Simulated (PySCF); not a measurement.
C4H12O2Si2

The calculation's input:

```
{"job": {"kind": "nmr", "xc": "PBE0", "basis": "pcSseg-1"}, "charge": 0, "multiplicity": 1}
Si     3.271302    -0.492595     0.264672
O      1.757602    -0.725163    -0.246060
C      0.648956     0.140692    -0.182207
C     -0.170581    -0.045764    -1.467529
O     -1.326042     0.750549    -1.514907
C     -2.368821     0.327934    -0.665465
C     -2.097276     0.596717     0.817292
Si    -0.462206    -0.230248     1.331745
H      3.334693    -0.344666     1.723403
H      3.866178    -1.726333    -0.219867
H      3.858872     0.712437    -0.330853
H      0.995569     1.182230    -0.158854
H     -0.427009    -1.110997    -1.572183
H      0.428975     0.248286    -2.334566
H     -3.246217     0.888011    -1.002288
H     -2.561693    -0.744839    -0.820221
H     -2.039525     1.675810     0.965243
H     -2.942626     0.237014     1.402132
H      0.095894     0.354482     2.552845
H     -0.621193    -1.682879     1.454633
```

Command:

```sh
OMP_NUM_THREADS=1 python probes_run.py task.json out
```

Geometry: GFN2-xTB.

Method: PBE0/pcSseg-1, SCF density, gas phase, non-relativistic in PySCF.

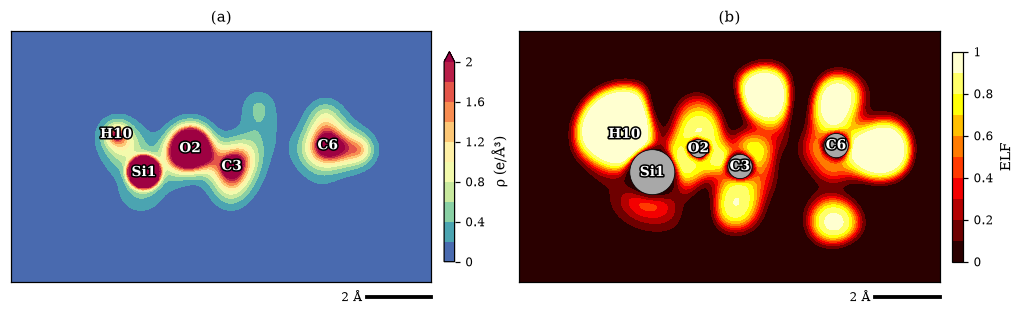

Figure 1. (a) electron density; (b) electron localisation function on the plane of atoms O2, Si1 and H10. Grey discs cover the atomic cores in the ELF map.

Q: Interpret the plot.

A:
- Atoms in the plane: Si, O, C and H.
- C–O (1.41 Å): ρ at the midpoint is about 2 e/Å³, with its minimum of 1.7 e/Å³ about 0.5 Å from C; the ELF peaks at about 0.90 between the atoms (a shared but strongly polarised pair).
- Si–O (1.61 Å): the density is about 1.2 e/Å³ at the midpoint; the ELF peaks at about 0.85 between the atoms (a polar covalent bond).
- Si–H (1.45 Å): ρ at the midpoint is about 0.84 e/Å³; the ELF climbs to about 1 towards the hydrogen, as it does in any bond to H.
- The ELF also peaks beside O2, away from the bonds: lone-pair regions.

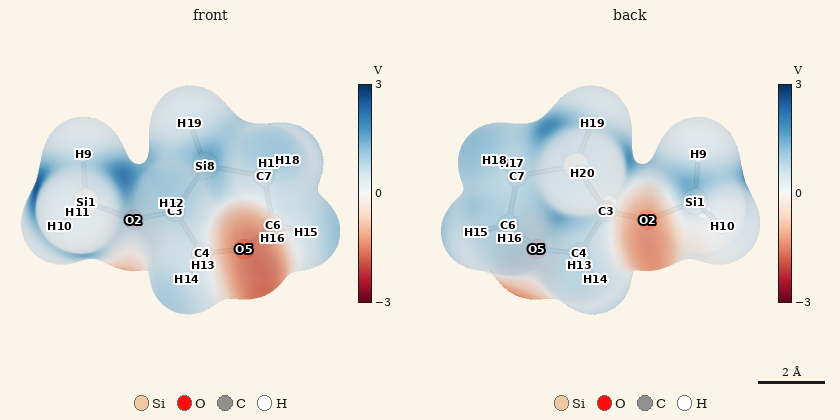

Figure 2. The molecular electrostatic potential painted on the density surface at 0.004 e/bohr³, seen from the front and from behind; red is negative and blue positive.

Q: Which sites attract a positive test charge, and which a negative one?

A: A positive charge is drawn to the negative regions and a negative charge to the positive ones. The most negative region (about −1.7 V, or −39 kcal/mol for a unit charge) lies over O5, the most positive (about +2.3 V, or +53 kcal/mol for a unit charge) over Si1. O5 is a likely acceptor of a hydrogen bond.

Q: How polar is the molecule by this calculation?

A: Its dipole moment is 1.20 D.

Run time: the PBE0/pcSseg-1 NMR shielding run behind this (20 atoms in its input) took 2 min of wall time on one thread of Intel Xeon at 2.5 GHz, with a peak memory of 1 GiB. The host was shared with other jobs, which can slow a run.
